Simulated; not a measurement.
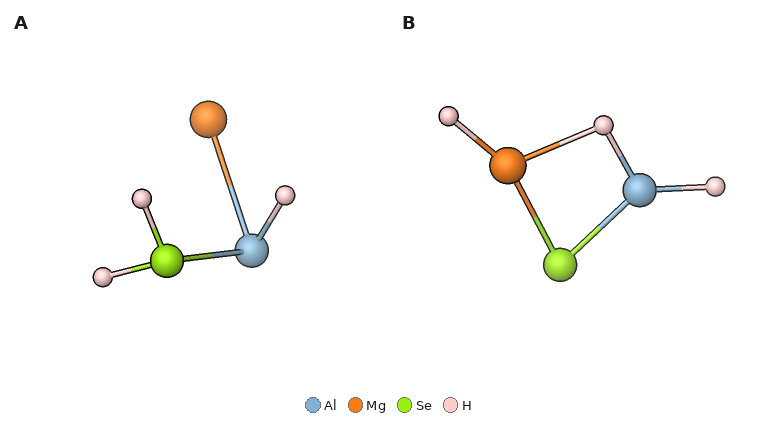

2 stationary structures of one formula. Geometries: PBE0-D4/def2-TZVP. Electronic energies: RHF-CCSD(T) (frozen core)/def2-TZVPP, without zero-point energy. No frequency run is at hand to confirm each as a minimum.

Question: Which structure is the most stable?

Answer: B is lowest (Cs); A lies 3.342 eV above it (C1).

Give E(B) − E(A) in eV at these levels too: PBE0-D4/def2-TZVPP; PBE-D4/def2-TZVPP; PBE0-D4/def2-TZVP; RHF-CCSD(T) (frozen core)/def2-TZVPP; B3LYP-D4/def2-TZVPP; r2SCAN-D4/def2-TZVPP; ωB97M-V/def2-TZVPP.

| level | E(B) − E(A) (eV) |
| --- | --- |
| PBE0-D4/def2-TZVPP | −3.210 |
| PBE-D4/def2-TZVPP | −2.945 |
| PBE0-D4/def2-TZVP | −3.221 |
| RHF-CCSD(T) (frozen core)/def2-TZVPP | −3.342 |
| B3LYP-D4/def2-TZVPP | −3.177 |
| r2SCAN-D4/def2-TZVPP | −3.558 |
| ωB97M-V/def2-TZVPP | −3.294 |

Cost: 14 timed runs behind this (inputs of 6 atoms) took 2 s to 2.1 min of wall time each (median 5.2 s), on 2 threads of Arm Neoverse V2. The hosts were shared, and the program was a development build.
